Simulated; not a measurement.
# Si/ZnS/CoSi2: a contact from a semiconductor to a metal

Aim: where the metal's Fermi level sits in the semiconductor's gap in Si/ZnS/CoSi2, and what the stack passes. The semiconductor is Si diamond(111), undoped, with its far face capped by hydrogen, and the metal is CoSi2 fluorite(111), with ZnS wurtzite(0001) between them (whole bilayers). After relaxation the nearest pair at the metal is Si–Zn at 2.43 Å, along the normal. The common net has a side of 3.85 Å, which strains the semiconductor by -0.5 %, the layer between by +0.0 % and the metal by +1.6 %, against typed lattice constants near PBE's. The first steps treat the bulk crystals alone.

Program: an electronic-structure code. Level of theory: PBE DFT, plane waves, PAW files, in the first sound run; inputs show where later runs differ. Results are calculated unless marked as measured.

## 1. The structure

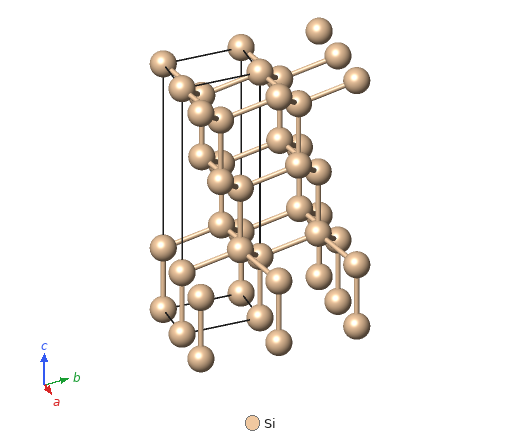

The cell as given, slightly off an axis (silicon light orange). 2×2×1 cells are drawn. Bonds to atoms that aren't drawn are left out. Some periodic images of atoms are drawn too.

Coordinates:

```cif
data_structure
_symmetry_space_group_name_H-M 'P 1'
_symmetry_Int_Tables_number 1
_cell_length_a 3.8500
_cell_length_b 3.8500
_cell_length_c 9.5050
_cell_angle_alpha 90.000
_cell_angle_beta 90.000
_cell_angle_gamma 120.000
_cell_volume 122.01
loop_
_atom_site_label
_atom_site_type_symbol
_atom_site_fract_x
_atom_site_fract_y
_atom_site_fract_z
_atom_site_occupancy
Si1 Si 0.00000 0.00000 0.00000 1
Si2 Si 0.00000 0.00000 0.25000 1
Si3 Si 0.33333 0.66667 0.33333 1
Si4 Si 0.33333 0.66667 0.58333 1
Si5 Si 0.66667 0.33333 0.66667 1
Si6 Si 0.66667 0.33333 0.91667 1
```

## 2. The strained electrode, 6 atoms, electrode Si diamond(111)

The electrode is held to the junction's net and relaxed along the normal; its spacing is used for the ideal lead layers.

Contents of input.yaml:

```yaml
crystal:
  lattice:
    - [3.85, 0.0, 0.0]
    - [-1.925, 3.3341978046, 0.0]
    - [0.0, 0.0, 9.5049656028]
  atoms:
    - { symbol: Si, position: [0.0, 0.0, 0.0] }
    - { symbol: Si, position: [0.0, 0.0, 0.25] }
    - { symbol: Si, position: [0.3333333333, 0.6666666667, 0.3333333333] }
    - { symbol: Si, position: [0.3333333333, 0.6666666667, 0.5833333333] }
    - { symbol: Si, position: [0.6666666667, 0.3333333333, 0.6666666667] }
    - { symbol: Si, position: [0.6666666667, 0.3333333333, 0.9166666667] }
kpoints:
  mp_grid: { grid: [12, 12, 3] }
scf:
  occupations: { method: fermi_dirac, width: 0.1 }
  max_iter: 150
hamiltonian:
  xc: pbe
relax:
  f_tol: 0.01
  max_steps: 40
  cell: { fix: [a, b, angles] }
```

On the command line:

```console
$ dft run input.yaml --threads 8 --pin off --max-ram 24576MiB --backend cpu --events-out ev --progress --plain --runs-dir out
```

Numbers of over 12 decimals in the logs are rounded to 6 here.

Log:

```text
Engine: dft, aarch64-unknown-linux-gnu
Pseudopotentials: kind: paw
Pseudopotential: Si, paw, valence charge 4, recommended cutoff 420 eV (normal), Si.paw
Functional definition: PBE
  parameter kappa = 0.804
  parameter beta = 0.066725
  exchange = pbe_x(kappa = kappa, mu = beta*pi^2/3)
  correlation = pbe_c(beta = beta)
Crystal: 6 atoms, lattice volume = 122.012 Å³
Basis set: ecut = 420 eV, 2383 PW (Γ), exchange–correlation on 54×54×128 points (8 copies of the dense FFT grid, shifted against one another)
Bands: 18, of which v1, the nominal top of the filled ones, is band 12 counted from 1 (11 counted from 0)
Symmetry: 36 space group operations
Space group: R-3m (ITA 166), of the structure as read, at distance tolerance 5.0e-5 Å
k-points: 50 of 432
Non-local potential: Si, projectors of the file, l = 0: 2, l = 1: 2, l = 2: 2
PAW form: soft (Blöchl's): semilocal exchange-correlation on the pseudo side does not see the compensation charge
PAW one-centre angular grid: Si, 110 points (default); XC on 64 Gauss nodes
Initial density: superposition of atomic densities (neutral atoms: chi_scale 0, normalization atom), corrected by the library's trained network
Initial wavefunctions: pseudopotential atomic-orbital guess
Functional: x = pbe(κ = 0.804, μ = 0.219515), c = pbe(β = 0.066725)
SCF iter   1: F=—  HF=-3814.855601 eV  |F-HF|=—  |Δ(HF+E_count)|=         —  Δρ=1.24e-3  dr2=1.17e-3  ethr=1.77e-3  ⟨swp⟩=6.7  Hψ=5625  notcnv=0
preconditioner: auto → Resta (q_TF=auto, 2.081 Å⁻¹)  ε∞=5.4  [insulator: Δε(μ)=0.703 eV  Ē_g=7.852 eV  σ=0.100 eV  W_gap=0.94  n_scr=24 (ndim 8)  ℏωp=16.5 eV  f_vac=0.000  D(μ)=0.04/eV (n_scr^D=0)  ε∞_Penn≈5.4]
SCF iter   2: F=—  HF=-3814.856532 eV  |F-HF|=—  |Δ(HF+E_count)|=   9.32e-4  Δρ=6.70e-4  dr2=3.57e-4  ethr=4.88e-6  ⟨swp⟩=2.2  Hψ=1819  notcnv=0
SCF iter   3: F=—  HF=-3814.856694 eV  |F-HF|=—  |Δ(HF+E_count)|=   1.61e-4  Δρ=7.73e-5  dr2=8.87e-6  ethr=1.49e-6  ⟨swp⟩=2.0  Hψ=1500  notcnv=0
SCF iter   4: F=—  HF=-3814.856698 eV  |F-HF|=—  |Δ(HF+E_count)|=   4.47e-6  Δρ=2.05e-5  dr2=8.99e-7  ethr=3.70e-8  ⟨swp⟩=2.0  Hψ=1499  notcnv=0
iter 5 did not close the SCF: its close was put off for the readings that it lacked (scf_convergence_deferred on its scf_iter line)
SCF iter   5: F=-3814.856699 eV  HF=-3814.856699 eV  |F-HF|=2.41e-8  |Δ(HF+E_count)|=   7.07e-7  Δρ=4.30e-6  dr2=1.30e-8  ethr=3.75e-9  ⟨swp⟩=2.0  Hψ=1491  notcnv=0
SCF iter   6: F=-3814.856699 eV  HF=-3814.856699 eV  |F-HF|=9.55e-11  |Δ(HF+E_count)|=   2.82e-8  Δρ=1.44e-6  dr2=1.69e-9  ethr=5.42e-11  ⟨swp⟩=2.0  Hψ=3052  notcnv=0
SCF 1 converged in 6 iterations: F = -3814.856699 eV  dr2 = 1.69e-9
  greatest PAW one-centre occupation: 0.633 electrons in one spin orbital (limit 2), on the Si atom at site 5 (counted from 0), in its partial waves of l = 0
relax step   1: F+E_penalty+E_count = -3814.85669893 eV  Δ(F+E_penalty+E_count) = +0.000e0 eV  max|allowed force component| = 8.291e-2 eV/Å  Δτ_max = 0.0000 Å  P = +0.557 GPa  Ω = 122.012 Å³  fix = [a, b, alpha, beta, gamma]  reactions: a +1.085, b +1.085 GPa  (6 SCF iters, dr2 threshold 1.00e-7 eV, accepted)
Crystal: 6 atoms, lattice volume = 121.931 Å³
Initial density: handed on by an earlier stage of this run
Initial wavefunctions: those handed on with the density
iter 1 solved again at ethr=1.04e-7 eV; its pass at ethr=3.10e-3 eV (dr2=2.49e-5 eV) is discarded
SCF iter   1: F=—  HF=-3814.857562 eV  |F-HF|=—  |Δ(HF+E_count)|=         —  Δρ=1.94e-4  dr2=3.62e-5  ethr=1.04e-7  ⟨swp⟩=2.7  Hψ=5826  notcnv=0
preconditioner: auto → Resta (q_TF=auto, 2.081 Å⁻¹)  ε∞=5.4  [insulator: Δε(μ)=0.687 eV  Ē_g=7.855 eV  σ=0.100 eV  W_gap=0.93  n_scr=24 (ndim 8)  ℏωp=16.5 eV  f_vac=0.000  D(μ)=0.04/eV (n_scr^D=0)  ε∞_Penn≈5.4]
SCF iter   2: F=—  HF=-3814.857556 eV  |F-HF|=—  |Δ(HF+E_count)|=   5.97e-6  Δρ=1.07e-4  dr2=1.06e-5  ethr=1.04e-7  ⟨swp⟩=1.3  Hψ=1042  notcnv=0
SCF iter   3: F=-3814.857555 eV  HF=-3814.857555 eV  |F-HF|=4.18e-8  |Δ(HF+E_count)|=   1.56e-6  Δρ=7.83e-6  dr2=8.99e-8  ethr=2.50e-9  ⟨swp⟩=3.0  Hψ=3623  notcnv=0
SCF 2 converged in 3 iterations: F = -3814.857555 eV  dr2 = 8.99e-8
relax step   2: F+E_penalty+E_count = -3814.85755458 eV  Δ(F+E_penalty+E_count) = -8.557e-4 eV  max|allowed force component| = 2.057e-2 eV/Å  Δτ_max = 0.0022 Å  P = +0.612 GPa  Ω = 121.931 Å³  energy of the carried Pulay correction = +1.112e-5 eV  fix = [a, b, alpha, beta, gamma]  reactions: a +1.008, b +1.008 GPa  (3 SCF iters, dr2 threshold 6.00e-7 eV, accepted)
Crystal: 6 atoms, lattice volume = 121.842 Å³
Basis set: ecut = 420 eV, 2371 PW (Γ), exchange–correlation on 54×54×128 points (8 copies of the dense FFT grid, shifted against one another)
iter 1 solved again at ethr=3.66e-8 eV; its pass at ethr=3.10e-3 eV (dr2=8.79e-6 eV) is discarded
SCF iter   1: F=—  HF=-3814.857646 eV  |F-HF|=—  |Δ(HF+E_count)|=         —  Δρ=9.66e-5  dr2=1.29e-5  ethr=3.66e-8  ⟨swp⟩=2.5  Hψ=5816  notcnv=0
preconditioner: auto → Resta (q_TF=auto, 2.081 Å⁻¹)  ε∞=5.4  [insulator: Δε(μ)=0.685 eV  Ē_g=7.857 eV  σ=0.100 eV  W_gap=0.93  n_scr=24 (ndim 8)  ℏωp=16.5 eV  f_vac=0.000  D(μ)=0.04/eV (n_scr^D=0)  ε∞_Penn≈5.4]
SCF iter   2: F=—  HF=-3814.857643 eV  |F-HF|=—  |Δ(HF+E_count)|=   3.04e-6  Δρ=5.20e-5  dr2=3.79e-6  ethr=3.66e-8  ⟨swp⟩=2.0  Hψ=1411  notcnv=0
SCF iter   3: F=-3814.857642 eV  HF=-3814.857642 eV  |F-HF|=3.71e-8  |Δ(HF+E_count)|=   8.54e-7  Δρ=4.93e-6  dr2=4.53e-8  ethr=3.40e-10  ⟨swp⟩=3.6  Hψ=3879  notcnv=0
SCF 3 converged in 3 iterations: F = -3814.857642 eV  dr2 = 4.53e-8
relax step   3: F+E_penalty+E_count = -3814.85764183 eV  Δ(F+E_penalty+E_count) = -8.725e-5 eV  max|allowed force component| = 4.721e-4 eV/Å  Δτ_max = 0.0005 Å  P = +0.677 GPa  Ω = 121.842 Å³  energy of the carried Pulay correction = +2.326e-5 eV  fix = [a, b, alpha, beta, gamma]  reactions: a +1.005, b +1.005 GPa  (3 SCF iters, dr2 threshold 8.15e-8 eV, accepted)
Initial wavefunctions: pseudopotential atomic-orbital guess (no wavefunctions were taken with the density)
iter 1 solved again at ethr=5.11e-8 eV; its pass at ethr=3.10e-3 eV (dr2=1.23e-5 eV) is discarded
SCF iter   1: F=—  HF=-3814.857616 eV  |F-HF|=—  |Δ(HF+E_count)|=         —  Δρ=5.11e-6  dr2=4.14e-8  ethr=5.11e-8  ⟨swp⟩=3.2  Hψ=8274  notcnv=0
preconditioner: auto → Resta (q_TF=auto, 2.081 Å⁻¹)  ε∞=5.4  [insulator: Δε(μ)=0.686 eV  Ē_g=7.857 eV  σ=0.100 eV  W_gap=0.93  n_scr=24 (ndim 8)  ℏωp=16.5 eV  f_vac=0.000  D(μ)=0.04/eV (n_scr^D=0)  ε∞_Penn≈5.4]
SCF iter   2: F=—  HF=-3814.857617 eV  |F-HF|=—  |Δ(HF+E_count)|=   3.92e-7  Δρ=3.40e-6  dr2=2.20e-8  ethr=1.73e-10  ⟨swp⟩=2.1  Hψ=1503  notcnv=0
SCF iter   3: F=—  HF=-3814.857617 eV  |F-HF|=—  |Δ(HF+E_count)|=   2.36e-8  Δρ=8.56e-7  dr2=4.78e-10  ethr=9.18e-11  ⟨swp⟩=2.0  Hψ=1500  notcnv=0
SCF iter   4: F=—  HF=-3814.857617 eV  |F-HF|=—  |Δ(HF+E_count)|=  2.86e-10  Δρ=3.99e-7  dr2=1.10e-10  ethr=1.00e-12  ⟨swp⟩=4.0  Hψ=2909  notcnv=0
SCF iter   5: F=-3814.857617 eV  HF=-3814.857617 eV  |F-HF|=2.73e-12  |Δ(HF+E_count)|=  1.03e-10  Δρ=3.77e-8  dr2=1.16e-12  ethr=1.00e-12  ⟨swp⟩=4.0  Hψ=2907  notcnv=0
SCF 4 converged in 5 iterations: F = -3814.857617 eV  dr2 = 1.16e-12
relax step   4: F+E_penalty+E_count = -3814.85761689 eV  Δ(F+E_penalty+E_count) = +2.494e-5 eV  max|allowed force component| = 4.813e-4 eV/Å  Δτ_max = 0.0000 Å  P = +0.677 GPa  Ω = 121.842 Å³  fix = [a, b, alpha, beta, gamma]  reactions: a +1.005, b +1.005 GPa  stress off target by 1.98e-2 GPa on what of the cell is left free  SCF on the basis re-selected at this cell (its energy is not comparable with the rows above)  (5 SCF iters)
basis re-selected at this cell: Δ(F+E_penalty+E_count) = +2.494e-5 eV, ΔP = -0.001 GPa vs the last step (what re-selecting the basis moved, of the pressure what is left beyond the Pulay correction that the steps carried, after the strain that the cell walked since its last selection, with what the two solves' SCF thresholds leave and, on support functions, any second-order correction that the steps lacked; it is no m [...]
SCF converged after 5 iterations
Free energy (F): -3814.857617 eV
Harris-Foulkes:  -3814.857617 eV  (|F-HF|=2.73e-12)
Internal energy: -3814.855297 eV  (E = F + TS)
E sigma→0 (E₀):  -3814.856457 eV
Entropy (-TS):   -0.002319 eV (-0.387 meV/atom)
Fermi energy:    6.392483 eV
--- Per-component energies (eV) ---
  E_band       = 25.389519
  E_kinetic    = 241.128032
  E_local      = -167.045682  (includes V_loc(G=0)·N_el)
  E_nonlocal   = 155.532756
  E_hartree    = 45.244401
  E_xc         = -330.687507
  E_vxc        = -279.880144  (∫ρ·V_xc dr)
  E_paw        = -3076.669428  (= ΣΔE_a)
  E_vpaw       = -14.834275  (= ΣTr[D̂ρ^β])
  E_aug_tail   = 0.000037  (compensation charges beyond the density's cutoff)
  E_ewald      = -682.357906
  E_smearing   = -0.002319  (= −TS)
  E_closure    = 0.000000  (closes the sum)
  Σ components = -3814.857617   (vs F -3814.857617, Δ=0.00e0)
--- Forces (eV/Å), atoms counted from 1 ---
  atom   1  Si    -0.00000000    -0.00000000     0.00048131
  atom   2  Si     0.00000000     0.00000000    -0.00048131
  atom   3  Si    -0.00000000    -0.00000000     0.00048131
  atom   4  Si     0.00000000     0.00000000    -0.00048131
  atom   5  Si    -0.00000000    -0.00000000     0.00048131
  atom   6  Si     0.00000000     0.00000000    -0.00048131
  max |Σ_I F_I| component: 4.93e-17 eV/Å
--- Stress (GPa, compression-positive) ---
        1.004965       0.000000      -0.000000
        0.000000       1.004965      -0.000000
       -0.000000      -0.000000       0.019807
  P = ⅓ Tr σ = 0.6766 GPa (6.766 kbar)
--- Relaxed structure (3 steps of the walk, 3 accepted, 1 SCFs on fresh bases) ---
  F+E_penalty+E_count = -3814.85761689 eV   max|allowed force component| = 4.813e-4 eV/Å   (the final SCF, on the basis selected at the relaxed cell)
  cell:  # Å, volume = 121.8422 Å³
    - [3.850000, 0, 0]
    - [-1.925000, 3.334198, 0]
    - [0, 0, 9.491738]
  atoms:
    - { symbol: Si, position: [0, 0, 0.000278066] }
    - { symbol: Si, position: [0, 0, 0.249722] }
    - { symbol: Si, position: [0.333333, 0.666667, 0.333611] }
    - { symbol: Si, position: [0.333333, 0.666667, 0.583055] }
    - { symbol: Si, position: [0.666667, 0.333333, 0.666945] }
    - { symbol: Si, position: [0.666667, 0.333333, 0.916389] }
```

It took 2.9 s on 8 threads of Arm Neoverse V2, shared host; peak memory 0.52 GiB; 20 s of CPU time.

Relaxation path:

```tsv
step	energy less that of the first step (eV)	largest force component (eV/Å)	pressure (GPa)	volume (Å³)
1	0.0000	0.0829	0.56	122.01
2	-0.0009	0.0206	0.61	121.93
3	-0.0009	0.0005	0.68	121.84
4*	-0.0009	0.0005	0.68	121.84
```

Relaxation steps marked * repeat the geometry before them on a plane-wave basis chosen anew for their cell, so energy and pressure can jump there.

Forces are held to the 36 operations that the run works with; a distortion that breaks them can't arise in this run.

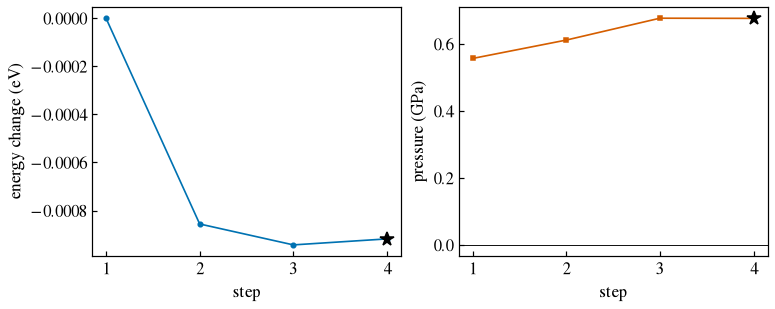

Energy and pressure along the relaxation. Stars mark steps on a basis chosen anew.

```tsv
conventional cell, symmetrised	before	after	change
a (Å)	3.850	3.850	+0.0 %
b (Å)	3.850	3.850	+0.0 %
c (Å)	9.505	9.492	-0.1 %
volume (Å³/atom)	20.34	20.31	-0.1 %
```

This step gave:

* free energy: -3814.8576 eV
* Fermi energy: 6.392 eV
* pressure: 0.6766 GPa

(Continued in part 2 of 6.)

[Logs are printed without paths, hosts, clocks, repeated set-up lines and the standing remarks that a program may print on its own settings, such as how far it seeks lower states.]

[Hosts, paths, dates, database ids (printed as entryN), source tags and the programs' standing remarks are cut or masked in the printed files.]
